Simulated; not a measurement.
## Dielectric response of BaF2 (110) films

Aim: the electronic and static ε of fluorite BaF2 (110) from films of several thicknesses in a field.

Main program and level: unnamed code; plane-wave DFT, PBEsol, built-in PAW.

### Step 1. The starting structure

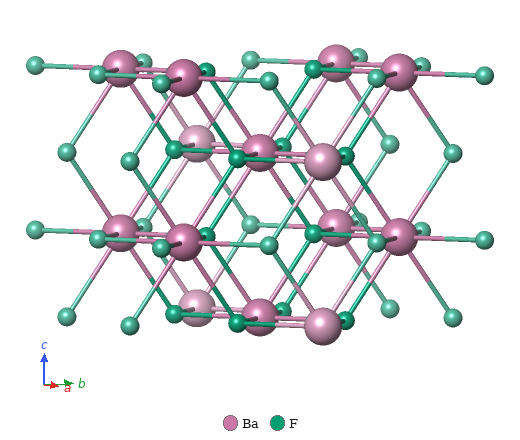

Start, viewed from the side, with the c axis up; barium pink, fluorine teal. Some periodic images of atoms are drawn too.

The cell holds 12 atoms: 4 Ba and 8 F. Its edges and angles: a = 4.384 Å, b = 6.200 Å, c = 24.576 Å, α = 90.0°, β = 90.0°, γ = 90.0°. It derives from BaF2 (fluorite BaF2). Vacuum lies along c.

### Step 2. Relaxing the slab, 12 atoms, units 4

The structure is relaxed first, because levels and dipoles at a surface follow the positions of the outer atoms.

The input, input.yaml:

```yaml
crystal:
  lattice:
    - [4.38406204, 0.0, 0.0]
    - [0.0, 6.2, 0.0]
    - [0.0, 0.0, 24.576093065]
  atoms:
    - { symbol: Ba, position: [0.5, 0.5, 0.3662095507] }
    - { symbol: F, position: [0.0, 0.75, 0.3662095507] }
    - { symbol: F, position: [0.0, 0.25, 0.3662095507] }
    - { symbol: Ba, position: [0.0, 0.0, 0.4554031836] }
    - { symbol: F, position: [0.5, 0.25, 0.4554031836] }
    - { symbol: F, position: [0.5, 0.75, 0.4554031836] }
    - { symbol: Ba, position: [0.5, 0.5, 0.5445968164] }
    - { symbol: F, position: [0.0, 0.75, 0.5445968164] }
    - { symbol: F, position: [0.0, 0.25, 0.5445968164] }
    - { symbol: Ba, position: [0.0, 0.0, 0.6337904493] }
    - { symbol: F, position: [0.5, 0.25, 0.6337904493] }
    - { symbol: F, position: [0.5, 0.75, 0.6337904493] }
kpoints:
  mp_grid: { grid: [6, 4, 1] }
hamiltonian:
  xc: pbesol
scf:
  occupations: { method: fixed }
  convergence: { dr2_threshold: 1.0e-09 }
efield:
  axis: 3
  dipole_correction: true
  ramp_position: 0.97
  ramp_width: 0.06
relax:
  f_tol: 0.003
  max_steps: 100
output:
  eigenvalues: true
  write_potential: true
  write_density: true
  volumetric_format: npy
```

Launch:

```console
$ dft run input.yaml --threads 4 --pin off --max-ram 8192MiB --backend cpu --events-out ev --progress --plain --runs-dir out
```

Numbers of over 12 decimals in the logs are rounded to 6 here.

What it wrote:

```text
Engine: dft, x86_64-unknown-linux-gnu
Pseudopotentials: kind: paw
Pseudopotential: Ba, paw, valence charge 10, recommended cutoff 420 eV (normal), Ba.paw
Pseudopotential: F, paw, valence charge 7, recommended cutoff 420 eV (normal), F.paw
Functional definition: PBEsol
  exchange = pbesol_x
  correlation = pbesol_c
Crystal: 12 atoms, lattice volume = 668.007 Å³
Basis set: ecut = 420 eV, 13069 PW (Γ), exchange–correlation on 60×90×360 points (8 copies of the dense FFT grid, shifted against one another)
Bands: 60, of which v1, the nominal top of the filled ones, is band 48 counted from 1 (47 counted from 0)
Symmetry: 4 space group operations
k-points: 12 of 24
Non-local potential: Ba, projectors of the file, l = 0: 3, l = 1: 2, l = 2: 2, l = 3: 2
Non-local potential: F, projectors of the file, l = 0: 2, l = 1: 2, l = 2: 1
PAW form: soft (Blöchl's): semilocal exchange-correlation on the pseudo side does not see the compensation charge
PAW frozen core: Ba, regenerated for the run's functional, and the local potential with it (the file was generated under x = pbe(κ = 0.804, μ = 0.219515), c = pbe(β = 0.066725))
PAW frozen core: F, regenerated for the run's functional, and the local potential with it (the file was generated under x = pbe(κ = 0.804, μ = 0.219515), c = pbe(β = 0.066725))
PAW one-centre angular grid: Ba, 194 points (default); XC on 64 Gauss nodes
PAW one-centre angular grid: F, 110 points (default); XC on 64 Gauss nodes
Initial density: superposition of atomic densities (neutral atoms: chi_scale 0, normalization atom), corrected by the library's trained network
Initial wavefunctions: pseudopotential atomic-orbital guess
Functional: x = pbesol(κ = 0.804, μ = 0.123457), c = pbesol(β = 0.046)
SCF iter   1: F=—  HF=-29876.610482 eV  |F-HF|=—  |Δ(HF+E_count)|=         —  Δρ=6.59e-3  dr2=1.85e-1  ethr=1.77e-3  p=0.000 e·Å  D=7.48e-14 V/Å  ΔV_dip=-0.00 eV  dr2_dipole=2.16e-13  V_vac-E_F(+/−)=5.93/5.93 eV  ⟨swp⟩=5.8  Hψ=2910  notcnv=0  defer=107
efield: sawtooth ramp at fractional position 0.9700 (set: `efield.ramp_position`, or a place that a band, a saddle search or an elastic batch's reference lends), width 0.0600; the density the first Hamiltonian is built on has a dipole p = 0.000 e·Å; the dipole correction subtracts the counter field D = 7.48e-14 V/Å, which shifts the + side's vacuum level by -0.00 eV against the − side's; the planar-averaged density in the ramp window peaks in size at 5.5e-6 e/Å³
preconditioner: auto → Resta (q_TF=auto, 1.975 Å⁻¹)  ε∞=2.0  [insulator: Δε(μ)=5.098 eV  Ē_g=13.630 eV  n_scr=90 (ndim 8)  ℏωp=13.5 eV  f_vac=0.631  ε∞_Penn≈2.0  vacuum switching on, ρ_ref=1.3e-2 e/Å³]
SCF iter   2: F=—  HF=-29876.569848 eV  |F-HF|=—  |Δ(HF+E_count)|=   4.06e-2  Δρ=2.63e-3  dr2=2.68e-2  ethr=1.93e-4  p=-0.000 e·Å  D=-1.49e-6 V/Å  ΔV_dip=0.00 eV  dr2_dipole=4.06e-11  V_vac-E_F(+/−)=6.16/6.16 eV  ⟨swp⟩=2.5  Hψ=1390  notcnv=0  defer=119
density mixer auto → msr1: gapped (density of states about μ 0.00 of a free-electron gas's, 90 screened modes)
SCF iter   3: F=—  HF=-29876.563154 eV  |F-HF|=—  |Δ(HF+E_count)|=   6.69e-3  Δρ=3.43e-4  dr2=8.04e-4  ethr=2.80e-5  p=-0.000 e·Å  D=-1.17e-6 V/Å  ΔV_dip=0.00 eV  dr2_dipole=4.92e-12  V_vac-E_F(+/−)=6.06/6.06 eV  ⟨swp⟩=2.8  Hψ=1174  notcnv=0  defer=120
SCF iter   4: F=—  HF=-29876.564147 eV  |F-HF|=—  |Δ(HF+E_count)|=   9.93e-4  Δρ=1.38e-4  dr2=7.77e-5  ethr=8.38e-7  p=0.000 e·Å  D=1.64e-7 V/Å  ΔV_dip=-0.00 eV  dr2_dipole=5.13e-12  V_vac-E_F(+/−)=6.02/6.02 eV  ⟨swp⟩=4.4  Hψ=1168  notcnv=0  defer=120
SCF iter   5: F=—  HF=-29876.564150 eV  |F-HF|=—  |Δ(HF+E_count)|=   2.85e-6  Δρ=5.17e-5  dr2=9.03e-6  ethr=8.09e-8  p=0.000 e·Å  D=4.92e-7 V/Å  ΔV_dip=-0.00 eV  dr2_dipole=9.71e-16  V_vac-E_F(+/−)=6.01/6.01 eV  ⟨swp⟩=2.8  Hψ=1177  notcnv=0  defer=120
SCF iter   6: F=—  HF=-29876.564153 eV  |F-HF|=—  |Δ(HF+E_count)|=   2.60e-6  Δρ=1.02e-5  dr2=4.51e-7  ethr=9.41e-9  p=0.000 e·Å  D=3.70e-7 V/Å  ΔV_dip=-0.00 eV  dr2_dipole=5.04e-13  V_vac-E_F(+/−)=6.01/6.01 eV  ⟨swp⟩=2.0  Hψ=1153  notcnv=0  defer=118
SCF iter   7: F=—  HF=-29876.564046 eV  |F-HF|=—  |Δ(HF+E_count)|=   1.07e-4  Δρ=2.25e-6  dr2=2.42e-8  ethr=4.70e-10  p=-0.000 e·Å  D=-5.73e-8 V/Å  ΔV_dip=0.00 eV  dr2_dipole=1.09e-13  V_vac-E_F(+/−)=6.01/6.01 eV  ⟨swp⟩=2.0  Hψ=1187  notcnv=0  defer=117
iter 8 did not close the SCF: its close was put off until two iterations running show no level that it waits for move by more than its bar (scf_convergence_deferred on its scf_iter line)
SCF iter   8: F=-29876.564046 eV  HF=-29876.564046 eV  |F-HF|=8.80e-10  |Δ(HF+E_count)|=   8.98e-8  Δρ=3.97e-7  dr2=6.57e-10  ethr=1.04e-12  p=0.000 e·Å  D=1.00e-7 V/Å  ΔV_dip=-0.00 eV  dr2_dipole=1.60e-13  V_vac-E_F(+/−)=6.01/6.01 eV  ⟨swp⟩=24.7  Hψ=7411  notcnv=0
iter 9 did not close the SCF: its close was put off until two iterations running show no level that it waits for move by more than its bar (scf_convergence_deferred on its scf_iter line)
SCF iter   9: F=-29876.564046 eV  HF=-29876.564046 eV  |F-HF|=5.46e-11  |Δ(HF+E_count)|=   1.18e-9  Δρ=6.79e-8  dr2=2.12e-11  ethr=1.00e-12  p=-0.000 e·Å  D=-4.60e-8 V/Å  ΔV_dip=0.00 eV  dr2_dipole=6.22e-14  V_vac-E_F(+/−)=6.01/6.01 eV  ⟨swp⟩=6.9  Hψ=4037  notcnv=0
SCF iter  10: F=-29876.564046 eV  HF=-29876.564046 eV  |F-HF|=4.37e-11  |Δ(HF+E_count)|=  3.64e-11  Δρ=7.25e-8  dr2=2.24e-11  ethr=1.00e-12  p=0.000 e·Å  D=3.64e-8 V/Å  ΔV_dip=-0.00 eV  dr2_dipole=5.65e-14  V_vac-E_F(+/−)=6.01/6.01 eV  ⟨swp⟩=5.9  Hψ=3630  notcnv=0
SCF 1 converged in 10 iterations: F = -29876.564046 eV  dr2 = 2.24e-11
  greatest PAW one-centre occupation: 0.955 electrons in one spin orbital (limit 2), on the Ba atom at site 3 (counted from 0), in its partial waves of l = 0
relax step   1: F+E_penalty+E_count = -29876.56404576 eV  Δ(F+E_penalty+E_count) = +0.000e0 eV  max|allowed force component| = 9.013e-1 eV/Å  Δτ_max = 0.0000 Å  (10 SCF iters, accepted)
Initial density: handed on by an earlier stage of this run
Initial wavefunctions: those handed on with the density
iter 1 solved again at ethr=5.86e-4 eV; its pass at ethr=3.10e-3 eV (dr2=5.63e-1 eV) is discarded
SCF iter   1: F=—  HF=-29877.075287 eV  |F-HF|=—  |Δ(HF+E_count)|=         —  Δρ=5.51e-3  dr2=5.64e-1  ethr=5.86e-4  p=0.000 e·Å  D=3.64e-8 V/Å  ΔV_dip=-0.00 eV  dr2_dipole=2.38e-13  V_vac-E_F(+/−)=6.23/6.23 eV  ⟨swp⟩=1.0  Hψ=3284  notcnv=0  defer=96
[...]
SCF iter  10: F=-29876.970203 eV  HF=-29876.970203 eV  |F-HF|=1.46e-11  |Δ(HF+E_count)|=   4.08e-9  Δρ=1.96e-7  dr2=1.47e-10  ethr=1.04e-12  p=0.000 e·Å  D=2.44e-8 V/Å  ΔV_dip=-0.00 eV  dr2_dipole=2.06e-15  V_vac-E_F(+/−)=6.53/6.53 eV  ⟨swp⟩=21.1  Hψ=5917  notcnv=0
SCF 3 converged in 10 iterations: F = -29876.970203 eV  dr2 = 1.47e-10
  greatest PAW one-centre occupation: 0.955 electrons in one spin orbital (limit 2), on the Ba atom at site 6 (counted from 0), in its partial waves of l = 0
relax step   3: F+E_penalty+E_count = -29876.97020304 eV  Δ(F+E_penalty+E_count) = -1.075e-1 eV  max|allowed force component| = 7.455e-2 eV/Å  Δτ_max = 0.1259 Å  (10 SCF iters, accepted)
[...]
relax step   4: F+E_penalty+E_count = -29876.97377799 eV  Δ(F+E_penalty+E_count) = -3.575e-3 eV  max|allowed force component| = 2.306e-2 eV/Å  Δτ_max = 0.0189 Å  (8 SCF iters, accepted)
[...]
relax step   5: F+E_penalty+E_count = -29876.97402220 eV  Δ(F+E_penalty+E_count) = -2.442e-4 eV  max|allowed force component| = 9.866e-3 eV/Å  Δτ_max = 0.0042 Å  (7 SCF iters, accepted)
SCF iter   1: F=—  HF=-29876.974157 eV  |F-HF|=—  |Δ(HF+E_count)|=         —  Δρ=3.99e-5  dr2=2.02e-5  ethr=2.09e-7  p=-0.000 e·Å  D=-1.35e-8 V/Å  ΔV_dip=0.00 eV  dr2_dipole=5.80e-15  V_vac-E_F(+/−)=6.53/6.53 eV  ⟨swp⟩=2.9  Hψ=1485  notcnv=0  defer=120
efield: sawtooth ramp at fractional position 0.9700 (set: `efield.ramp_position`, or a place that a band, a saddle search or an elastic batch's reference lends), width 0.0600; the density the first Hamiltonian is built on has a dipole p = -0.000 e·Å; the dipole correction subtracts the counter field D = -1.35e-8 V/Å, which shifts the + side's vacuum level by +0.00 eV against the − side's; the planar-averaged density in the ramp window peaks in size at 4.2e-7 e/Å³
preconditioner: auto → Resta (q_TF=auto, 1.975 Å⁻¹)  ε∞=1.8  [insulator: Δε(μ)=5.771 eV  Ē_g=15.428 eV  n_scr=90 (ndim 8)  ℏωp=14.1 eV  f_vac=0.645  ε∞_Penn≈1.8  vacuum switching on, ρ_ref=1.7e-2 e/Å³]
SCF iter   2: F=—  HF=-29876.974158 eV  |F-HF|=—  |Δ(HF+E_count)|=   9.22e-7  Δρ=1.71e-5  dr2=2.92e-6  ethr=2.10e-8  p=0.000 e·Å  D=1.01e-8 V/Å  ΔV_dip=-0.00 eV  dr2_dipole=1.96e-14  V_vac-E_F(+/−)=6.53/6.53 eV  ⟨swp⟩=2.5  Hψ=1219  notcnv=0  defer=76  κ⁻¹=1.0e0(r=1)
density mixer auto → broyden: gapped, where msr1 would fit the directions that read negative (density of states about μ 0.00 of a free-electron gas's, 90 screened modes)
SCF iter   3: F=—  HF=-29876.974051 eV  |F-HF|=—  |Δ(HF+E_count)|=   1.08e-4  Δρ=4.92e-6  dr2=1.03e-7  ethr=3.05e-9  p=0.000 e·Å  D=6.03e-8 V/Å  ΔV_dip=-0.00 eV  dr2_dipole=1.04e-14  V_vac-E_F(+/−)=6.53/6.53 eV  ⟨swp⟩=2.2  Hψ=1006  notcnv=0  defer=64  κ⁻¹=1.7e-2(r=2)
SCF iter   4: F=—  HF=-29876.974051 eV  |F-HF|=—  |Δ(HF+E_count)|=   5.08e-8  Δρ=1.52e-6  dr2=9.83e-9  ethr=1.07e-10  p=0.000 e·Å  D=2.86e-8 V/Å  ΔV_dip=-0.00 eV  dr2_dipole=1.04e-14  V_vac-E_F(+/−)=6.53/6.53 eV  ⟨swp⟩=2.0  Hψ=1106  notcnv=0  defer=66  κ⁻¹=3.3e-3(r=3)
SCF iter   5: F=—  HF=-29876.974051 eV  |F-HF|=—  |Δ(HF+E_count)|=   4.65e-9  Δρ=5.53e-7  dr2=1.20e-9  ethr=1.04e-12  p=0.000 e·Å  D=6.81e-9 V/Å  ΔV_dip=-0.00 eV  dr2_dipole=1.40e-15  V_vac-E_F(+/−)=6.53/6.53 eV  ⟨swp⟩=12.2  Hψ=5010  notcnv=0  κ⁻¹=2.9e-4(r=4)
SCF iter   6: F=-29876.974051 eV  HF=-29876.974051 eV  |F-HF|=1.86e-10  |Δ(HF+E_count)|=   1.54e-9  Δρ=1.35e-7  dr2=6.76e-11  ethr=1.04e-12  p=0.000 e·Å  D=1.48e-8 V/Å  ΔV_dip=-0.00 eV  dr2_dipole=6.84e-18  V_vac-E_F(+/−)=6.53/6.53 eV  ⟨swp⟩=7.4  Hψ=4022  notcnv=0
SCF 6 converged in 6 iterations: F = -29876.974051 eV  dr2 = 6.76e-11
relax step   6: F+E_penalty+E_count = -29876.97405086 eV  Δ(F+E_penalty+E_count) = -2.866e-5 eV  max|allowed force component| = 1.931e-3 eV/Å  Δτ_max = 0.0013 Å  (6 SCF iters, accepted)
WARN: The output density's exchange-correlation potential varies sharply where the density is thin. Do not read a vacuum level from v_tot or v_xc, or from such a field of the output density. On a cell that repeats whose density bears no net charge and no dipole along the vacuum's axis use v_es (v_loc + v_h of the components); under efield.dipole_correction with no amplitude use v_es + v_field, which holds any externa [...]
SCF converged after 6 iterations
Stability not checked: this state was not tested for a lower state beside it, because the mixer in use, unlike msr1, does not test its closes by its own steps (another_mixer; see scf.mixing.algorithm and scf.lower_state_search)
Free energy (F): -29876.974051 eV
Harris-Foulkes:  -29876.974051 eV  (|F-HF|=1.86e-10)
Internal energy: -29876.974051 eV  (E = F + TS)
E sigma→0 (E₀):  -29876.974051 eV
Fermi energy:    -3.029263 eV
Dipole field:    D = 0.000000 V/Å  (p = 0.000000 e·Å, saw-weighted, corrected)
Work function:   Φ+ = 6.5298 eV   Φ− = 6.5298 eV
Levels:          The Fermi level and band energies are counted from a zero that moves with the ramp; work functions are not
--- Per-component energies (eV) ---
  E_band       = -1025.923972
  E_kinetic    = 2329.264506
  E_local      = -62070.326557  (includes V_loc(G=0)·N_el)
  E_nonlocal   = 822.719776
  E_hartree    = 29963.540387
  E_xc         = -1303.023346
  E_vxc        = -1361.793905  (∫ρ·V_xc dr)
  E_paw        = -22109.811911  (= ΣΔE_a)
  E_vpaw       = -672.884999  (= ΣTr[D̂ρ^β])
  E_aug_tail   = 0.016175  (compensation charges beyond the density's cutoff)
  E_efield     = 0.000000  (sawtooth field / dipole correction)
  E_vefield    = -0.000000  (∫n·V_field dr)
  E_ewald      = 22489.701646
  E_core_change = 0.945274  (= ΣΔE_core)
  E_smearing   = -0.000000  (= −TS)
  E_closure    = -0.000000  (closes the sum)
  Σ components = -29876.974051   (vs F -29876.974051, Δ=0.00e0)
--- Forces (eV/Å), atoms counted from 1 ---
  atom   1  Ba     0.00000000     0.00000000     0.00076701
  atom   2  F      0.00000000    -0.00013355     0.00025478
  atom   3  F      0.00000000     0.00013355     0.00025478
  atom   4  Ba     0.00000000    -0.00000000    -0.00193125
  atom   5  F      0.00000000    -0.00052751     0.00012215
  atom   6  F      0.00000000     0.00052751     0.00012215
  atom   7  Ba     0.00000000     0.00000000     0.00193090
  atom   8  F      0.00000000    -0.00052753    -0.00012203
  atom   9  F      0.00000000     0.00052753    -0.00012203
  atom  10  Ba     0.00000000    -0.00000000    -0.00076739
  atom  11  F      0.00000000    -0.00013359    -0.00025465
  atom  12  F      0.00000000     0.00013359    -0.00025465
  max |Σ_I F_I| component: 2.29e-7 eV/Å
--- Band table (eV; the first three rows and the last of 12) ---
  k-point 0: bands = [... 44 lower, -3.1700, -3.1629, -3.0512, -3.0293, 2.7356, 2.8893, 3.6308, 4.0378, ... 8 higher]
  k-point 1: bands = [... 44 lower, -3.1355, -3.1313, -3.1181, -3.1034, 3.0135, 3.1123, 3.9060, 4.1998, ... 8 higher]
  k-point 2: bands = [... 44 lower, -3.1481, -3.1481, -3.1051, -3.1051, 3.5250, 3.5250, 3.9897, 3.9897, ... 8 higher]
  k-point 11: bands = [... 44 lower, -3.3351, -3.3351, -3.2202, -3.2202, 4.2914, 4.2914, 4.7340, 4.7340, ... 8 higher]
--- Relaxed structure (6 steps of the walk, 6 accepted, 0 SCFs on fresh bases) ---
  F+E_penalty+E_count = -29876.97405086 eV   max|allowed force component| = 1.931e-3 eV/Å
  atoms:
    - { symbol: Ba, position: [0.5, 0.500000, 0.375934] }
    - { symbol: F, position: [0, 0.729313, 0.371604] }
    - { symbol: F, position: [0, 0.270687, 0.371604] }
    - { symbol: Ba, position: [0, -1.2127341752291666e-18, 0.451905] }
    - { symbol: F, position: [0.5, 0.249380, 0.457306] }
    - { symbol: F, position: [0.5, 0.750620, 0.457306] }
    - { symbol: Ba, position: [0.5, 0.500000, 0.548095] }
    - { symbol: F, position: [0, 0.749380, 0.542694] }
    - { symbol: F, position: [0, 0.250620, 0.542694] }
    - { symbol: Ba, position: [0, -2.582780065481654e-18, 0.624066] }
    - { symbol: F, position: [0.5, 0.229313, 0.628396] }
    - { symbol: F, position: [0.5, 0.770687, 0.628396] }
```

Wall time 49 s (4 threads of Intel Xeon 6975P-C (Granite Rapids), shared host); peak memory 1.4 GiB; 3.1 min of CPU time.

The steps of the relaxation:

```
step  energy less that of the first step (eV)  largest force component (eV/Å)
   1                                   0.0000                          0.9013
   2                                  -0.2987                          0.4946
   3                                  -0.4062                          0.0746
   4                                  -0.4097                          0.0231
   5                                  -0.4100                          0.0099
   6                                  -0.4100                          0.0019
```

The run keeps the 4 symmetry operations that it works with, so distortions that break them were not tested.

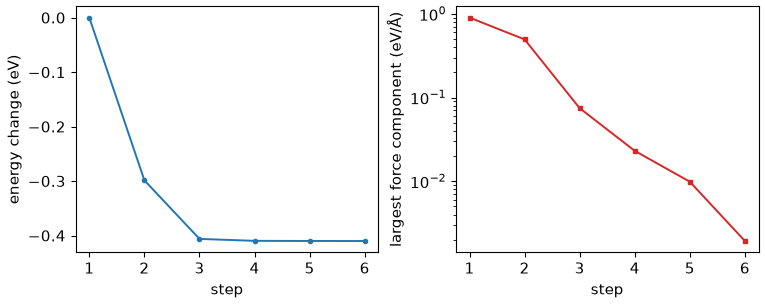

Energy and largest force along the relaxation.

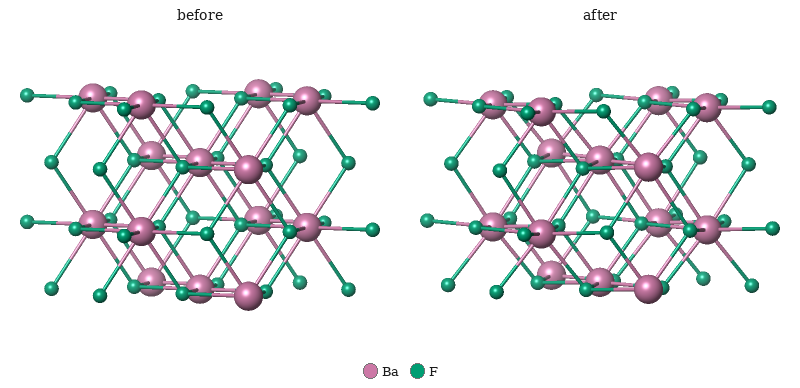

The structure before and after the relaxation, drawn at the same scale.

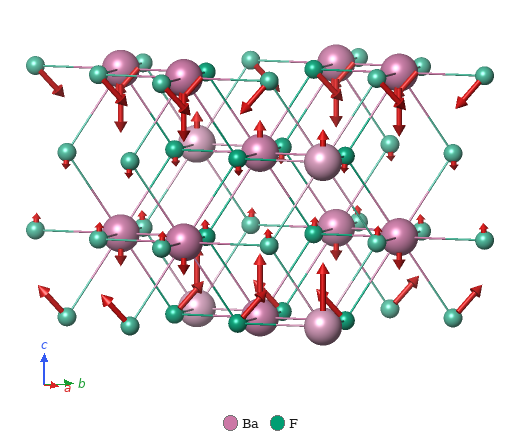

Displacements in the relaxation, exaggerated; the longest in the cell stands for 0.24 Å. Some periodic images of atoms are drawn too.

The atoms that moved most (Å):

```
atom     dx      dy      dz  length
 Ba1  0.000   0.000   0.239   0.239
Ba10  0.000   0.000  -0.239   0.239
 F12  0.000   0.128  -0.133   0.184
 F11  0.000  -0.128  -0.133   0.184
  F2  0.000  -0.128   0.133   0.184
  F3  0.000   0.128   0.133   0.184
 Ba7  0.000   0.000   0.086   0.086
 Ba4  0.000   0.000  -0.086   0.086
```

Numbers from this step:

* gap on the k-mesh: 5.765 eV
* dipole along the normal: 4.76e-8 e·Å
* ionisation energy, upper face: 6.530 eV
* electron affinity, upper face: 0.7648 eV

Running mean over 2.192 Å of the planar mean; the ramp of the sawtooth is left out. The electron's electrostatic potential energy less the highest filled level by z:

```
z (Å)  electron's electrostatic potential energy less the highest filled level (eV)
    4                                                                          6.53
    5                                                                          6.53
    6                                                                          6.53
    7                                                                          6.42
    8                                                                          4.12
    9                                                                         0.836
   10                                                                        -0.561
   11                                                                        0.0521
   12                                                                         0.773
   13                                                                         0.648
   14                                                                        -0.444
   15                                                                       -0.0811
   16                                                                          1.79
   17                                                                          5.70
   18                                                                          6.51
   19                                                                          6.53
   20                                                                          6.53
   21                                                                          6.53
```

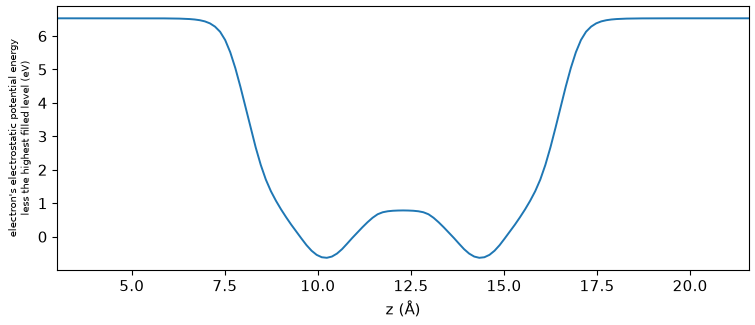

Electron's electrostatic potential energy less the highest filled level against z.

The relaxation took 6 steps and lowered the energy by 0.41 eV; the largest force on the free atoms ends at 0.0019 eV/Å.

The gap is 5.76 eV, with the valence edge 6.53 eV and the conduction edge 0.76 eV under the upper vacuum level.

(Continued in part 2 of 4.)

[Logs are printed without paths, hosts, clocks, repeated set-up lines and the standing remarks that a program may print on its own settings, such as how far it seeks lower states.]

[Hosts, paths, dates, database ids (printed as entryN), source tags and the programs' standing remarks are cut or masked in the printed files.]

[Maps of the electrostatic potential energy from the program leave out the sawtooth potential of an applied field or a dipole correction, so their vacuum need not be flat; planar profiles and work functions include it.]
